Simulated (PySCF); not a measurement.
C3H10O3SSi

Input file:

```
{"job": {"kind": "nmr", "xc": "PBE0", "basis": "pcSseg-1"}, "charge": 0, "multiplicity": 1}
C      3.095074    -0.310131     0.999087
O      1.745839    -0.359490     0.630008
Si     0.841796     0.829557     0.016539
O      1.563135     1.451415    -1.294645
O     -0.556849     0.182981    -0.484114
C     -1.435900    -0.598400     0.272943
C     -2.681156    -0.891362    -0.546177
S     -3.610718     0.640059    -0.893224
H      3.696077     0.134437     0.204614
H      3.218875     0.283089     1.907879
H      3.427630    -1.332014     1.184471
H      0.603612     1.876730     1.007906
H      1.060546     1.937644    -1.941012
H     -1.707489    -0.068466     1.193271
H     -0.946493    -1.539791     0.547622
H     -3.360567    -1.541183     0.002262
H     -2.414874    -1.349636    -1.498631
H     -2.547298     1.314254    -1.320457
```

Command:

```sh
OMP_NUM_THREADS=1 python probes_run.py task.json out
```

Geometry: GFN2-xTB.

All numbers below come from PBE0/pcSseg-1, SCF density, gas phase, non-relativistic (PySCF).

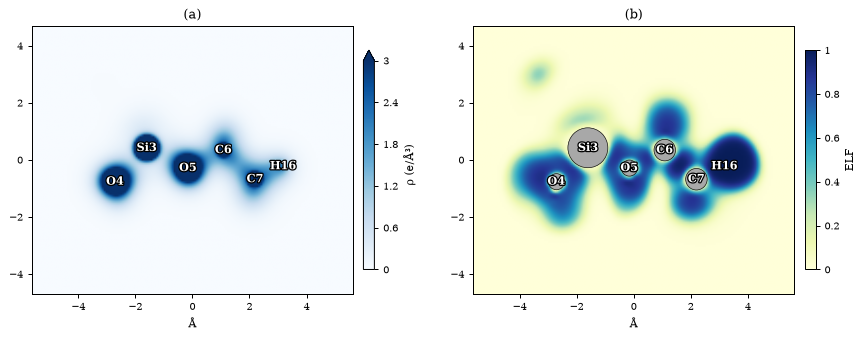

Figure 1. (a) electron density; (b) electron localisation function on the plane of atoms O4, Si3 and O5. Grey discs cover the atomic cores in the ELF map.

Q: What do the fields say about this system?

A: The plane passes through Si, O, C and H nuclei.
C–O (1.40 Å): ρ is about 2.1 e/Å³ halfway, with its minimum of 1.8 e/Å³ about 0.5 Å from C; the ELF peaks at about 0.90 between the atoms; a shared but strongly polarised pair.
C–C (1.52 Å): ρ at the midpoint is about 1.7 e/Å³; the ELF peaks at about 0.95 between the atoms; a covalent bond.
Si–O (1.62 Å): ρ at the midpoint is about 1.2 e/Å³; the ELF peaks at about 0.85 between the atoms: a short, strongly polar bond.
C–H (1.09 Å): ρ is about 2 e/Å³ halfway; the ELF climbs to about 1 towards the hydrogen, as it does in any bond to H (a covalent bond by its length).
The ELF also peaks beside O5 and O4, away from the bonds: lone-pair regions.

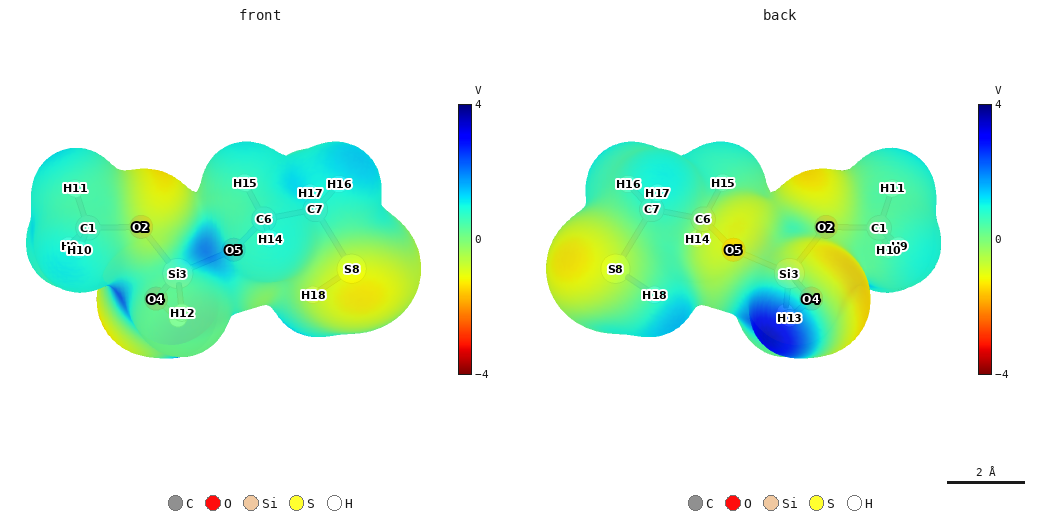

Figure 2. The electrostatic potential painted on the density surface at 0.004 e/bohr³, seen from the front and from behind; red is negative and blue positive.

Q: Describe the electrostatic potential map.

A: The most negative region (about −1.5 V, or −35 kcal/mol for a unit charge) lies over O4, the most positive (about +3.2 V, or +74 kcal/mol for a unit charge) over H13. O4 is a likely acceptor of a hydrogen bond.

Q: How polar is the molecule by this calculation?

A: Its dipole moment is 1.82 D.

Timing: the PBE0/pcSseg-1 NMR shielding run behind this (18 atoms in its input) took 78 s of wall time on one thread of Arm Neoverse N1, with a peak memory of 0.9 GiB. The host was shared, so the time is rough.
